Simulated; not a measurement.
**Run report: CH₇NOSi₂, nudged elastic band (part 2 of 2)**

The same run, continued: CH₇NOSi₂, SMILES N[SiH2]C1O[SiH2]1; RKS B3LYP-D4/STO-3G. It belongs to a series of runs on one base structure; here: band between the two ends.

Geometry of the input (Å):
```
N  -0.6647  -0.1668  2.3822
Si -0.8454  -0.5388  0.6520
C  0.1207  0.5854  -0.5160
O  1.6385  0.5026  -0.4683
Si 0.9946  0.0380  -2.0159
H  0.3541  -0.2058  2.6449
H  -0.9218  0.8387  2.5595
H  -2.2506  -0.4172  0.3311
H  -0.4045  -1.9014  0.4583
H  -0.2314  1.6356  -0.5048
H  1.0580  -1.3619  -2.3662
H  1.2298  0.9362  -3.1228
```

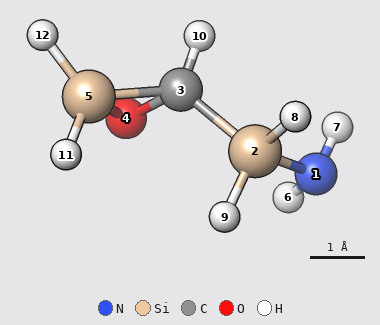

Figure 1. The structure as given in the input (ball-and-stick view, seen at a tilt; atoms are numbered from 1 in the order of the input).

```
Total energy: -20199.29864357 eV, -742.3105335747 hartree
Atom 0 at    -0.622730     0.088610     2.298190 Å, force    -0.000544    -0.003193    -0.009015 eV/Å
Atom 1 at    -0.714665    -0.467313     0.672723 Å, force    -0.001053     0.001835    -0.005962 eV/Å
Atom 2 at     0.264553     0.600314    -0.535282 Å, force     0.003168     0.000438     0.007633 eV/Å
Atom 3 at     1.762690     0.358058    -0.634130 Å, force     0.001407     0.001092    -0.001850 eV/Å
Atom 4 at     0.933281     0.018846    -2.124792 Å, force    -0.000273    -0.000423     0.002322 eV/Å
Atom 5 at     0.223017     0.006329     2.879874 Å, force     0.000734     0.001292     0.000431 eV/Å
Atom 6 at    -1.450645     0.358368     2.847074 Å, force    -0.000267     0.000067     0.001040 eV/Å
Atom 7 at    -2.113557    -0.434823     0.304415 Å, force    -0.001049    -0.001552     0.004240 eV/Å
Atom 8 at    -0.210599    -1.821299     0.531720 Å, force    -0.001478    -0.001220     0.003392 eV/Å
Atom 9 at     0.028405     1.679477    -0.459672 Å, force     0.000598     0.001143    -0.002317 eV/Å
Atom 10 at     0.818029    -1.366194    -2.518745 Å, force    -0.000430    -0.000158     0.000069 eV/Å
Atom 11 at     1.159422     0.924327    -3.227476 Å, force    -0.000813     0.000680     0.000017 eV/Å
Dipole moment:    -0.222416    -0.056507    -0.121058 e Å
this run last wrote the band of iteration 12 to [file]
```

The last band as extended XYZ (Å, eV, eV/Å)
```
12
Properties=species:S:1:pos:R:3:forces:R:3 image=0 energy=-20199.43509
N    -0.6647   -0.1668    2.3822    0.0003   0.0012   0.0014
Si   -0.8454   -0.5388    0.6520   -0.0068  -0.0019   0.0005
C     0.1207    0.5854   -0.5160    0.0022   0.0023  -0.0031
O     1.6385    0.5026   -0.4683    0.0011  -0.0009   0.0002
Si    0.9946    0.0380   -2.0159   -0.0004  -0.0005   0.0005
H     0.3541   -0.2058    2.6449    0.0009   0.0001   0.0009
H    -0.9218    0.8387    2.5595    0.0005  -0.0012   0.0000
H    -2.2506   -0.4172    0.3311    0.0003   0.0009  -0.0018
H    -0.4045   -1.9014    0.4583    0.0038   0.0018  -0.0006
H    -0.2314    1.6356   -0.5048   -0.0012  -0.0013   0.0018
H     1.0580   -1.3619   -2.3662   -0.0006   0.0011   0.0000
H     1.2298    0.9362   -3.1228   -0.0001  -0.0015   0.0002
12
Properties=species:S:1:pos:R:3:forces:R:3 image=1 energy=-20199.43445
N    -0.6974   -0.1509    2.3888    0.0010  -0.0005  -0.0005
Si   -0.8155   -0.5488    0.6594   -0.0032  -0.0003  -0.0006
C     0.1590    0.5782   -0.4988   -0.0005  -0.0001  -0.0006
O     1.6736    0.4440   -0.4978   -0.0004   0.0026   0.0031
Si    0.9706    0.0429   -2.0375   -0.0004  -0.0009  -0.0020
H     0.3127   -0.1536    2.6848    0.0011  -0.0020  -0.0004
H    -0.9947    0.8464    2.5476    0.0032   0.0006  -0.0005
H    -2.2133   -0.4635    0.2970   -0.0012   0.0013   0.0007
H    -0.3379   -1.9028    0.4943   -0.0008   0.0001   0.0000
H    -0.1577    1.6386   -0.4500   -0.0021  -0.0001  -0.0008
H     0.9742   -1.3481   -2.4266    0.0027  -0.0003   0.0014
H     1.2037    0.9622   -3.1273    0.0005  -0.0004   0.0003
12
Properties=species:S:1:pos:R:3:forces:R:3 image=2 energy=-20199.43139
N    -0.7182   -0.1483    2.3952    0.0039   0.0015   0.0007
Si   -0.7819   -0.5538    0.6661   -0.0086  -0.0046   0.0006
C     0.1994    0.5767   -0.4839   -0.0054  -0.0058  -0.0028
O     1.7078    0.3936   -0.5315   -0.0017   0.0021   0.0048
Si    0.9466    0.0459   -2.0567   -0.0025   0.0028   0.0016
H     0.2823   -0.0786    2.7131    0.0009  -0.0083   0.0011
H    -1.0953    0.8211    2.5537    0.0131   0.0114  -0.0076
H    -2.1731   -0.4984    0.2738   -0.0024   0.0017  -0.0018
H    -0.2750   -1.8988    0.5159    0.0003  -0.0012  -0.0002
H    -0.0813    1.6452   -0.4040   -0.0073  -0.0023  -0.0002
H     0.8893   -1.3368   -2.4705    0.0072   0.0013   0.0010
H     1.1766    0.9770   -3.1371    0.0025   0.0014   0.0028
12
Properties=species:S:1:pos:R:3:forces:R:3 image=3 energy=-20199.42072
N    -0.7150   -0.1663    2.4027   -0.0059  -0.0040   0.0137
Si   -0.7494   -0.5406    0.6701   -0.0074  -0.0155  -0.0113
C     0.2349    0.5890   -0.4808   -0.0153  -0.0114   0.0023
O     1.7365    0.3707   -0.5670    0.0000   0.0031   0.0108
Si    0.9297    0.0401   -2.0726   -0.0020   0.0059   0.0102
H     0.2645    0.0065    2.7403    0.0091  -0.0166  -0.0171
H    -1.2193    0.7324    2.6049    0.0324   0.0459  -0.0299
H    -2.1388   -0.4904    0.2712   -0.0055  -0.0083  -0.0058
H    -0.2314   -1.8795    0.5018   -0.0009  -0.0079   0.0046
H    -0.0198    1.6632   -0.3929   -0.0118  -0.0047   0.0086
H     0.8291   -1.3417   -2.4817    0.0068   0.0050   0.0033
H     1.1562    0.9614   -3.1622    0.0006   0.0086   0.0105
12
Properties=species:S:1:pos:R:3:forces:R:3 image=4 energy=-20199.39130
N    -0.6942   -0.1638    2.3969   -0.0318  -0.0972   0.0590
Si   -0.7273   -0.5117    0.6734   -0.0108  -0.0283  -0.0103
C     0.2565    0.6019   -0.4967   -0.0123  -0.0073   0.0174
O     1.7544    0.3658   -0.6012   -0.0019   0.0070   0.0162
Si    0.9252    0.0290   -2.0929   -0.0035   0.0085   0.0233
H     0.2478    0.0578    2.7902    0.0148   0.0168  -0.0556
H    -1.3287    0.6094    2.6964    0.0665   0.1154  -0.0843
H    -2.1197   -0.4551    0.2855   -0.0034  -0.0155  -0.0108
H    -0.2138   -1.8509    0.4891    0.0030  -0.0150  -0.0146
H     0.0152    1.6801   -0.4205   -0.0132  -0.0018   0.0240
H     0.8105   -1.3549   -2.4923    0.0001   0.0075   0.0163
H     1.1513    0.9372   -3.1940   -0.0075   0.0098   0.0195
12
Properties=species:S:1:pos:R:3:forces:R:3 image=5 energy=-20199.33007
N    -0.6573   -0.0644    2.3461   -0.0373  -0.1720   0.0527
Si   -0.7194   -0.4861    0.6725   -0.0104  -0.0240  -0.0048
C     0.2637    0.6029   -0.5193   -0.0039  -0.0011   0.0183
O     1.7609    0.3580   -0.6231   -0.0012   0.0092   0.0098
Si    0.9287    0.0218   -2.1128   -0.0033   0.0032   0.0153
H     0.2368    0.0433    2.8514    0.0167   0.0500  -0.0297
H    -1.4068    0.4878    2.7914    0.0461   0.1405  -0.0604
H    -2.1157   -0.4339    0.2973   -0.0011  -0.0087  -0.0057
H    -0.2124   -1.8322    0.5020    0.0103  -0.0110  -0.0331
H     0.0296    1.6828   -0.4461   -0.0069   0.0033   0.0132
H     0.8105   -1.3623   -2.5101   -0.0022   0.0054   0.0119
H     1.1585    0.9270   -3.2154   -0.0067   0.0052   0.0125
12
Properties=species:S:1:pos:R:3:forces:R:3 image=6 energy=-20199.29843
N    -0.6227    0.0886    2.2982   -0.0005  -0.0032  -0.0090
Si   -0.7147   -0.4673    0.6727   -0.0011   0.0018  -0.0060
C     0.2646    0.6003   -0.5353    0.0032   0.0004   0.0076
O     1.7627    0.3581   -0.6341    0.0014   0.0011  -0.0019
Si    0.9333    0.0188   -2.1248   -0.0003  -0.0004   0.0023
H     0.2230    0.0063    2.8799    0.0007   0.0013   0.0004
H    -1.4506    0.3584    2.8471   -0.0003   0.0001   0.0010
H    -2.1136   -0.4348    0.3044   -0.0010  -0.0016   0.0042
H    -0.2106   -1.8213    0.5317   -0.0015  -0.0012   0.0034
H     0.0284    1.6795   -0.4597    0.0006   0.0011  -0.0023
H     0.8180   -1.3662   -2.5187   -0.0004  -0.0002   0.0001
H     1.1594    0.9243   -3.2275   -0.0008   0.0007   0.0000
12
Properties=species:S:1:pos:R:3:forces:R:3 image=7 energy=-20199.33321
N    -0.6097    0.2693    2.2764    0.0074   0.1200  -0.0140
Si   -0.7124   -0.4423    0.6764   -0.0017   0.0271   0.0058
C     0.2666    0.6013   -0.5449    0.0034  -0.0077  -0.0090
O     1.7650    0.3621   -0.6406    0.0013  -0.0039  -0.0036
Si    0.9374    0.0159   -2.1310    0.0019  -0.0043  -0.0036
H     0.2071   -0.0187    2.8551   -0.0112  -0.0212  -0.0170
H    -1.4611    0.1741    2.8679   -0.0020  -0.1232   0.0147
H    -2.1116   -0.4404    0.3078   -0.0002   0.0067  -0.0006
H    -0.2112   -1.8044    0.5935   -0.0108   0.0116   0.0367
H     0.0255    1.6792   -0.4718    0.0104   0.0012  -0.0023
H     0.8256   -1.3711   -2.5186   -0.0015  -0.0033  -0.0031
H     1.1562    0.9199   -3.2362    0.0031  -0.0031  -0.0039
12
Properties=species:S:1:pos:R:3:forces:R:3 image=8 energy=-20199.36346
N    -0.6579    0.3353    2.2797   -0.0101   0.0192  -0.0035
Si   -0.7264   -0.4188    0.6745   -0.0127   0.0057  -0.0100
C     0.2694    0.6090   -0.5436    0.0033   0.0014   0.0075
O     1.7654    0.3558   -0.6332    0.0094  -0.0059   0.0026
Si    0.9403    0.0101   -2.1252   -0.0012  -0.0002   0.0022
H     0.2299    0.0881    2.7823    0.0068   0.0261  -0.0169
H    -1.4199   -0.0347    2.8997    0.0108  -0.0533   0.0090
H    -2.1200   -0.4360    0.2874   -0.0039   0.0057  -0.0024
H    -0.2274   -1.7839    0.6297   -0.0053   0.0038   0.0092
H     0.0372    1.6891   -0.4766    0.0046   0.0024  -0.0015
H     0.8187   -1.3777   -2.5072   -0.0053  -0.0015   0.0028
H     1.1679    0.9082   -3.2335    0.0037  -0.0032   0.0011
12
Properties=species:S:1:pos:R:3:forces:R:3 image=9 energy=-20199.37576
N    -0.7005    0.3407    2.2737   -0.0019  -0.0026  -0.0010
Si   -0.7567   -0.4131    0.6636   -0.0189  -0.0061  -0.0061
C     0.2578    0.6145   -0.5374    0.0022  -0.0010   0.0047
O     1.7534    0.3496   -0.6036    0.0051  -0.0025   0.0004
Si    0.9482    0.0068   -2.1072   -0.0022  -0.0022   0.0055
H     0.2588    0.2354    2.6915    0.0016   0.0165  -0.0066
H    -1.3222   -0.1863    2.9391    0.0115  -0.0106   0.0016
H    -2.1474   -0.4351    0.2662   -0.0034   0.0052  -0.0015
H    -0.2638   -1.7810    0.6226    0.0033   0.0022  -0.0016
H     0.0319    1.6960   -0.4745    0.0003   0.0010   0.0019
H     0.8165   -1.3812   -2.4852    0.0001   0.0001   0.0003
H     1.2011    0.8987   -3.2150    0.0022   0.0001   0.0025
12
Properties=species:S:1:pos:R:3:forces:R:3 image=10 energy=-20199.37835
N    -0.6973    0.3234    2.2698   -0.0016  -0.0066  -0.0093
Si   -0.8024   -0.4075    0.6499   -0.0048   0.0027   0.0012
C     0.2223    0.6202   -0.5413   -0.0048  -0.0028  -0.0003
O     1.7235    0.3774   -0.5568    0.0009  -0.0018  -0.0033
Si    0.9706    0.0001   -2.0791    0.0007   0.0040   0.0039
H     0.3014    0.3112    2.6007   -0.0008  -0.0012  -0.0017
H    -1.1975   -0.2826    2.9702   -0.0005   0.0007   0.0041
H    -2.1988   -0.3969    0.2707    0.0071  -0.0005   0.0034
H    -0.3395   -1.7850    0.5812    0.0003   0.0061   0.0031
H    -0.0220    1.6988   -0.5005    0.0029  -0.0008  -0.0007
H     0.8709   -1.3951   -2.4404    0.0003   0.0015   0.0003
H     1.2460    0.8807   -3.1905    0.0004  -0.0013  -0.0008
```

Key numbers

- outcome: converged
- highest image above the start: 0.137 eV
- highest image above the end: 0.080 eV
- wall time: 4.9 min
- peak memory: 0.11 GiB

Whether the highest image is a saddle point, and of what order, was not checked.

Hardware: one thread of Arm Neoverse V1. The host was shared, and the program was a development build.
